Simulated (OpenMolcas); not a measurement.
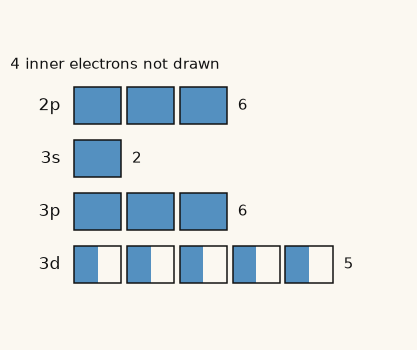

Figure 1. The outer shells of the leading configuration of the lowest level: a box for each of the 2l + 1 orbitals, shaded by the share of the shell that is filled, with the electron count at the right.

Fe³⁺ complex: multiconfigurational calculation (part 1 of 2)

Fe³⁺ with 6 ligands (Br; octahedron, 2.455 Å), embedded in Cs2NaYBr6 by model potentials and point charges, whose field is part of the energies. Computed at this level: state-averaged CASSCF, active space 5 electrons in the shell 3d, basis ANO-RCC-VDZP on the metal and ANO-RCC-VDZP on the ligands, DKH2 scalar Hamiltonian, spin-orbit coupling by RASSI with atomic mean-field integrals (OpenMolcas).

## Summary

| quantity | value |
| --- | --- |
| outcome | converged |
| energy of the lowest spin-free term | −16898.29953 hartree |
| energy of the lowest spin-orbit level | −16898.29963 hartree |
| largest spread among components of a term | 0.0 cm⁻¹ |
| hardware | 1 thread of Arm Neoverse V1, 24 GiB of memory available, shared host |
| wall time | 2.9 min |
| peak memory | 0.27 GiB |

## Remarks

Without dynamic correlation the splittings between terms come out too large, often by 20 to 50 %. To bear in mind: small active space favours high spin, ground spin may be wrong; covalent bonds, ligand orbitals missing from the active space; the geometry is set by hand, with no relaxation.

## The input
```
&GATEWAY
Basis set
Fe.ANO-RCC-VDZP.
Fe1 0.0 0.0 0.0 Angstrom
End of basis
Basis set
Br.ANO-RCC-VDZP.
L1 2.455000 0.000000 0.000000 Angstrom
L2 0.000000 2.455000 0.000000 Angstrom
L3 0.000000 0.000000 2.455000 Angstrom
End of basis
Basis set
Na.EMB-AIMP.Al-Abdalla.7s4p.1s1p.ECP.Cs2NaYBr6.
PseudoCharge
* 3 symmetry-unique lattice sites within 7.6 angstrom
End of basis
Basis set
Cs.EMB-AIMP.Al-Abdalla.0s.0s.ECP.Cs2NaYBr6.
PseudoCharge
* 4 symmetry-unique lattice sites within 7.6 angstrom
End of basis
Basis set
Br.EMB-AIMP.Al-Abdalla.0s.0s.ECP.Cs2NaYBr6.
PseudoCharge
* 12 symmetry-unique lattice sites within 7.6 angstrom
End of basis
Symmetry
XYZ
AngMom=0.0 0.0 0.0
AMFI
RICD
XField
1570 Angstrom 0
* Evjen-weighted lattice charges
&SEWARD
&RASSCF
FileOrb=start.orb
Symmetry=1
Spin=6
nActEl=5 0 0
Inactive=57 60
Ras2=5 0
CIRoot=1 1 1
SDav=1
CIMx=300
Iter=150 100
PrWF=0.3
OrbListing=Nothing
MaxOrb=0
LevShft=1.0
>>> COPY $Project.JobIph JOB001
&RASSCF
FileOrb=start.orb
Symmetry=1
Spin=4
nActEl=5 0 0
Inactive=57 60
Ras2=5 0
CIRoot=24 24 1
SDav=24
CIMx=300
Iter=150 100
PrWF=0.3
OrbListing=Nothing
MaxOrb=0
LevShft=1.0
>>> COPY $Project.JobIph JOB002
&RASSCF
FileOrb=start.orb
Symmetry=1
Spin=2
nActEl=5 0 0
Inactive=57 60
Ras2=5 0
CIRoot=75 75 1
SDav=75
CIMx=300
Iter=150 100
PrWF=0.3
OrbListing=Nothing
MaxOrb=0
LevShft=1.0
>>> COPY $Project.JobIph JOB003
&RASSI
NrOfJobIphs=3 1 24 75
1
1 2 3 4 5 6 7 8 9 10 11 12 13 14 15 16 17 18 19 20 21 22 23 24
1 2 3 4 5 6 7 8 9 10 11 12 13 14 15 16 17 18 19 20 21 22 23 24 25 26 27
28 29 30 31 32 33 34 35 36 37 38 39 40 41 42 43 44 45 46 47 48 49 50 51
52 53 54 55 56 57 58 59 60 61 62 63 64 65 66 67 68 69 70 71 72 73 74 75
IphNames
JOB001
JOB002
JOB003
EJob
SpinOrbit
DIPRint=1.0
SOCoupling=1000.0
Subsets=2
Property=9
'ANGMOM' 1 'ANGMOM' 2 'ANGMOM' 3 'MLTPL  1' 1 'MLTPL  1' 2 'MLTPL  1' 3
'AMFI' 1 'AMFI' 2 'AMFI' 3
SOProperty=3
'ANGMOM' 1 'ANGMOM' 2 'ANGMOM' 3
```

The file start.orb holds starting orbitals from an earlier step. A driver script formed the levels outside the program, from RASSI's spin-orbit matrix and the active-space energies, averaged over the components of each term or state.

Launched with:
```bash
OMP_NUM_THREADS=1 MOLCAS_MEM=2457 MOLCAS_PROJECT=a pymolcas a.inp > a.log  # once for each step of the input, in one work folder
```

## The program's output (extracts)
```
--- SEWARD ---
Basis set label: FE.ANO-RCC...5S4P2D1F.

      Electronic valence basis set:
      ------------------
      Associated Effective Charge  26.000000 au
      Associated Actual Charge     26.000000 au
      Nuclear Model: Point charge

      Shell  nPrim  nBasis  Cartesian Spherical Contaminant
         s      21       5        X
         p      15       4        X
         d      10       2                 X
         f       6       1                 X
                  Relativistic Douglas-Kroll-Hess integrals:
                    - DKH order of Hamiltonian: 2
                    - DKH order of Properties : 0
                  Atomic mean-field integrals
--- RASSCF ---
Wave function specifications:
      -----------------------------

      Number of closed shell electrons         234
      Number of electrons in active shells       5
      Max number of holes in RAS1 space          0
      Max nr of electrons in RAS3 space          0
      Number of inactive orbitals              117
      Number of active orbitals                  5
      Number of secondary orbitals              98
      Spin quantum number                      2.5
      State symmetry                             1
Orbital specifications:
      -----------------------

      Symmetry species                           1   2
                                                ag  au
      Frozen orbitals                            0   0
      Inactive orbitals                         57  60
      Active orbitals                            5   0
      RAS1 orbitals                              0   0
      RAS2 orbitals                              5   0
      RAS3 orbitals                              0   0
      Secondary orbitals                        46  52
      Deleted orbitals                           0   0
      Number of basis functions                108 112
      Number of CSFs                             1
      Number of root(s) required                 1
      Iter CI   SX   CI       RASSCF       Energy    max ROT     max BLB   max BLB  Level Ln srch  Step   QN
          iter iter root      energy       change     param      element    value   shift minimum  type update
 Nr of preliminary CI iterations:   1
      Total energies have been shifted. Add               -16000.00 au
        1   1   15    1  -897.57342799    0.00E+00  -8.50E-02   62  68 1  3.21E-01*  1.60   0.00    SX    NO
        2   1   15    1  -898.08893435   -5.16E-01* -6.88E-02   13  61 2  1.62E-01*  1.24   0.00    SX    NO
        3   1   15    1  -898.23483197   -1.46E-01* -4.76E-02   13  61 2  8.40E-02*  1.09   0.00    SX    NO
        4   1   15    1  -898.27794090   -4.31E-02*  2.80E-02   13  61 2  4.15E-02*  1.02   0.00    SX    NO
        5   1   14    1  -898.29132994   -1.34E-02*  3.04E-02   55  63 2  2.25E-02*  0.99   2.26    LS   YES
        6   1   14    1  -898.29736504   -6.04E-03*  9.53E-03   62  68 1 -1.04E-02*  0.95   1.16    QN   YES
        7   1   14    1  -898.29884117   -1.48E-03*  6.38E-03    6  73 2 -8.44E-03*  0.96   1.69    LS   YES
        8   1   14    1  -898.29913630   -2.95E-04* -2.57E-03    6  73 2 -8.28E-03*  0.96   1.03    QN   YES
        9   1   13    1  -898.29940993   -2.74E-04*  2.50E-03    4  71 2  2.22E-03*  0.96   1.52    QN   YES
       10   1   12    1  -898.29950941   -9.95E-05* -1.54E-03    4  71 2  1.81E-03*  0.96   1.24    QN   YES
       11   1   11    1  -898.29952793   -1.85E-05* -7.53E-04    4  71 2  8.87E-04*  0.96   1.49    LS   YES
       12   1   11    1  -898.29953018   -2.25E-06*  1.41E-04    4  61 2 -6.30E-04*  0.96   1.00    QN   YES
       13   1   10    1  -898.29953289   -2.71E-06* -6.81E-05   10  61 2 -2.54E-04*  0.96   1.48    LS   YES
       14   1    9    1  -898.29953321   -3.24E-07*  9.53E-05    4  71 2 -3.68E-04*  0.96   1.00    QN   YES
       15   1    9    1  -898.29953340   -1.90E-07*  7.87E-05    4  71 2 -7.63E-05   0.96   1.83    LS   YES
       16   1    8    1  -898.29953344   -3.68E-08*  2.37E-05    6  73 2  1.65E-04*  0.96   0.82    QN   YES
       17   1    7    1  -898.29953347   -3.15E-08*  2.20E-05    6  73 2  3.69E-05   0.96   1.24    QN   YES
       18   1    6    1  -898.29953348   -3.58E-09   3.30E-05   52  60 1  1.12E-05   0.96   2.50    LS   YES
      Convergence after 18 iterations
       19   1    6    1  -898.29953347    2.95E-09   3.30E-05    6  73 2 -6.15E-05   0.96   2.50    LS   YES
      Natural orbitals and occupation numbers for root  1
      sym 1:   1.000000   1.000000   1.000000   1.000000   1.000000
::    RASSCF root number  1 Total energy: -16898.29953347
--- RASSCF ---
Wave function specifications:
      -----------------------------

      Number of closed shell electrons         234
      Number of electrons in active shells       5
      Max number of holes in RAS1 space          0
      Max nr of electrons in RAS3 space          0
      Number of inactive orbitals              117
      Number of active orbitals                  5
      Number of secondary orbitals              98
      Spin quantum number                      1.5
      State symmetry                             1
Orbital specifications:
      -----------------------

      Symmetry species                           1   2
                                                ag  au
      Frozen orbitals                            0   0
      Inactive orbitals                         57  60
      Active orbitals                            5   0
      RAS1 orbitals                              0   0
      RAS2 orbitals                              5   0
      RAS3 orbitals                              0   0
      Secondary orbitals                        46  52
      Deleted orbitals                           0   0
      Number of basis functions                108 112
      Number of CSFs                            24
      Number of root(s) required                24
      Iter CI   SX   CI       RASSCF       Energy    max ROT     max BLB   max BLB  Level Ln srch  Step   QN
          iter iter root      energy       change     param      element    value   shift minimum  type update
 Nr of preliminary CI iterations:   1
      Total energies have been shifted. Add               -16000.00 au
        1   1    9    0  -898.10797109    0.00E+00   1.17E-02   58  64 1 -2.72E-02*  0.99   0.00    SX    NO
        2   1    9    0  -898.11120920   -3.24E-03* -1.06E-02   51  60 1  1.21E-02*  1.00   0.00    SX    NO
        3   1    9    0  -898.11253369   -1.32E-03*  6.94E-03   51  60 1  7.93E-03*  0.99   0.00    SX    NO
        4   1    8    0  -898.11317120   -6.38E-04* -5.43E-03   51  60 1  6.21E-03*  0.99   0.00    SX    NO
        5   1    8    0  -898.11349930   -3.28E-04* -7.86E-03   51  60 1  4.51E-03*  0.98   2.50    LS   YES
        6   1    8    0  -898.11378916   -2.90E-04* -6.29E-03   49  69 1  2.33E-03*  0.98   1.82    LS   YES
        7   1    8    0  -898.11386328   -7.41E-05* -7.71E-04   48  73 2  3.77E-03*  0.97   1.03    QN   YES
        8   1    8    0  -898.11388712   -2.38E-05* -1.01E-03   49  63 1 -1.09E-03*  0.98   1.25    QN   YES
        9   1    7    0  -898.11389927   -1.22E-05* -6.22E-04   48  73 2 -7.31E-04*  0.98   1.62    LS   YES
       10   1    7    0  -898.11390134   -2.07E-06* -2.39E-04   48  73 2 -8.81E-04*  0.98   1.00    QN   YES
       11   1    7    0  -898.11390242   -1.07E-06* -1.50E-04   48  73 2 -2.06E-04*  0.98   1.63    LS   YES
       12   1    6    0  -898.11390259   -1.79E-07*  1.41E-04   48  73 2  2.17E-04*  0.98   0.98    QN   YES
       13   1    6    0  -898.11390280   -2.08E-07*  1.37E-04   48  73 2  1.07E-04*  0.98   1.97    LS   YES
       14   1    6    0  -898.11390287   -6.41E-08*  3.12E-05   49  63 1  5.18E-05   0.98   0.96    QN   YES
       15   1    6    0  -898.11390289   -2.26E-08*  5.03E-05   49  63 1  3.71E-05   0.98   1.87    QN   YES
       16   1    5    0  -898.11390290   -1.28E-08* -7.43E-06   49  63 1  1.15E-05   0.98   1.08    QN   YES
       17   1    5    0  -898.11390290   -1.27E-09   4.97E-06   49  63 1  5.29E-06   0.98   1.20    QN   YES
      Convergence after 17 iterations
       18   1    5    0  -898.11390290   -2.29E-10   4.97E-06   60  61 2  1.96E-06   0.98   1.20    QN   YES
      Natural orbitals and occupation numbers for root  1
      sym 1:   0.999811   1.000003   0.055918   1.944082   1.000186
      Natural orbitals and occupation numbers for root  2
      sym 1:   1.000413   1.943672   0.056311   1.002128   0.997477
      Natural orbitals and occupation numbers for root  3
      sym 1:   1.943673   1.002125   0.997481   1.000411   0.056310
::    RASSCF root number  1 Total energy: -16898.18890440
::    RASSCF root number  2 Total energy: -16898.18890440
::    RASSCF root number  3 Total energy: -16898.18890440
::    RASSCF root number  4 Total energy: -16898.16435756
::    RASSCF root number  5 Total energy: -16898.16435756
::    RASSCF root number  6 Total energy: -16898.16435756
::    RASSCF root number  7 Total energy: -16898.15796682
::    RASSCF root number  8 Total energy: -16898.15577812
::    RASSCF root number  9 Total energy: -16898.15577812
::    RASSCF root number 10 Total energy: -16898.12532094
::    RASSCF root number 11 Total energy: -16898.12532094
::    RASSCF root number 12 Total energy: -16898.12532094
::    RASSCF root number 13 Total energy: -16898.12083116
::    RASSCF root number 14 Total energy: -16898.12083116
::    RASSCF root number 15 Total energy: -16898.09558739
::    RASSCF root number 16 Total energy: -16898.09558739
::    RASSCF root number 17 Total energy: -16898.09558739
::    RASSCF root number 18 Total energy: -16898.07661689
::    RASSCF root number 19 Total energy: -16898.04267966
::    RASSCF root number 20 Total energy: -16898.04267966
::    RASSCF root number 21 Total energy: -16898.04267966
::    RASSCF root number 22 Total energy: -16898.03177253
::    RASSCF root number 23 Total energy: -16898.03177253
::    RASSCF root number 24 Total energy: -16898.03177253
--- RASSCF ---
Wave function specifications:
      -----------------------------

      Number of closed shell electrons         234
      Number of electrons in active shells       5
      Max number of holes in RAS1 space          0
      Max nr of electrons in RAS3 space          0
      Number of inactive orbitals              117
      Number of active orbitals                  5
      Number of secondary orbitals              98
      Spin quantum number                      0.5
      State symmetry                             1
Orbital specifications:
      -----------------------

      Symmetry species                           1   2
                                                ag  au
      Frozen orbitals                            0   0
      Inactive orbitals                         57  60
      Active orbitals                            5   0
      RAS1 orbitals                              0   0
      RAS2 orbitals                              5   0
      RAS3 orbitals                              0   0
      Secondary orbitals                        46  52
      Deleted orbitals                           0   0
      Number of basis functions                108 112
      Number of CSFs                            75
      Number of root(s) required                75
      Iter CI   SX   CI       RASSCF       Energy    max ROT     max BLB   max BLB  Level Ln srch  Step   QN
          iter iter root      energy       change     param      element    value   shift minimum  type update
 Nr of preliminary CI iterations:   1
      Total energies have been shifted. Add               -16000.00 au
        1   1    9    0  -898.00628354    0.00E+00  -8.42E-03   58  64 1 -1.66E-02*  0.97   0.00    SX    NO
        2   1    8    0  -898.00755200   -1.27E-03*  7.54E-03   50  62 1 -8.65E-03*  0.97   0.00    SX    NO
        3   1    9    0  -898.00810901   -5.57E-04* -4.85E-03   50  62 1 -5.55E-03*  0.97   0.00    SX    NO
        4   1    8    0  -898.00838544   -2.76E-04* -3.87E-03   50  62 1 -4.42E-03*  0.97   0.00    SX    NO
        5   1    8    0  -898.00852955   -1.44E-04* -5.66E-03   50  62 1 -3.14E-03*  0.96   2.50    LS   YES
        6   1    8    0  -898.00865793   -1.28E-04* -4.45E-03   49  69 1  1.64E-03*  0.96   1.80    LS   YES
        7   1    8    0  -898.00868959   -3.17E-05* -5.15E-04   46  71 2  2.58E-03*  0.96   1.02    QN   YES
        8   1    8    0  -898.00869849   -8.90E-06*  4.17E-04   58  64 1  7.76E-04*  0.96   1.02    QN   YES
        9   1    7    0  -898.00870208   -3.60E-06*  4.08E-04   49  63 1 -3.82E-04*  0.96   1.98    LS   YES
       10   1    7    0  -898.00870316   -1.07E-06*  9.69E-05   46  71 2 -1.46E-04*  0.96   0.94    QN   YES
       11   1    6    0  -898.00870335   -1.94E-07*  1.03E-04   49  77 1 -6.90E-05   0.96   2.06    LS   YES
       12   1    6    0  -898.00870342   -6.81E-08*  9.09E-05   49  63 1 -4.52E-05   0.96   0.97    QN   YES
       13   1    5    0  -898.00870345   -3.16E-08*  5.47E-05   46  61 2 -2.20E-05   0.96   1.45    QN   YES
       14   1    5    0  -898.00870346   -1.04E-08*  2.38E-05   49  63 1  1.79E-05   0.96   1.28    QN   YES
       15   1    5    0  -898.00870346   -2.27E-09  -1.71E-05   49  63 1  1.33E-05   0.96   1.71    QN   YES
      Convergence after 15 iterations
       16   1    5    0  -898.00870346   -1.00E-09  -1.71E-05   49  63 1  4.41E-06   0.96   1.71    QN   YES
      Natural orbitals and occupation numbers for root  1
      sym 1:   1.106516   1.837622   1.837586   0.044855   0.173421
      Natural orbitals and occupation numbers for root  2
      sym 1:   1.841034   1.843008   0.169271   1.101119   0.045567
      Natural orbitals and occupation numbers for root  3
      sym 1:   1.841020   0.169280   0.045566   1.843004   1.101130
::    RASSCF root number  1 Total energy: -16898.14401053
::    RASSCF root number  2 Total energy: -16898.14401053
::    RASSCF root number  3 Total energy: -16898.14401053
::    RASSCF root number  4 Total energy: -16898.12385451
::    RASSCF root number  5 Total energy: -16898.12385451
::    RASSCF root number  6 Total energy: -16898.12385451
::    RASSCF root number  7 Total energy: -16898.11837400
::    RASSCF root number  8 Total energy: -16898.11097465
::    RASSCF root number  9 Total energy: -16898.11097465
::    RASSCF root number 10 Total energy: -16898.11097465
::    RASSCF root number 11 Total energy: -16898.10210995
::    RASSCF root number 12 Total energy: -16898.10210995
::    RASSCF root number 13 Total energy: -16898.09884081
::    RASSCF root number 14 Total energy: -16898.08270419
::    RASSCF root number 15 Total energy: -16898.08270419
::    RASSCF root number 16 Total energy: -16898.08270419
::    RASSCF root number 17 Total energy: -16898.07824016
::    RASSCF root number 18 Total energy: -16898.07824016
::    RASSCF root number 19 Total energy: -16898.07824016
::    RASSCF root number 20 Total energy: -16898.07824015
::    RASSCF root number 21 Total energy: -16898.07824015
::    RASSCF root number 22 Total energy: -16898.06512775
::    RASSCF root number 23 Total energy: -16898.06512775
::    RASSCF root number 24 Total energy: -16898.06512775
::    RASSCF root number 25 Total energy: -16898.05332792
::    RASSCF root number 26 Total energy: -16898.05332792
::    RASSCF root number 27 Total energy: -16898.05332792
::    RASSCF root number 28 Total energy: -16898.05171039
::    RASSCF root number 29 Total energy: -16898.05171039
::    RASSCF root number 30 Total energy: -16898.05163585
```

(Continued in part 2.)
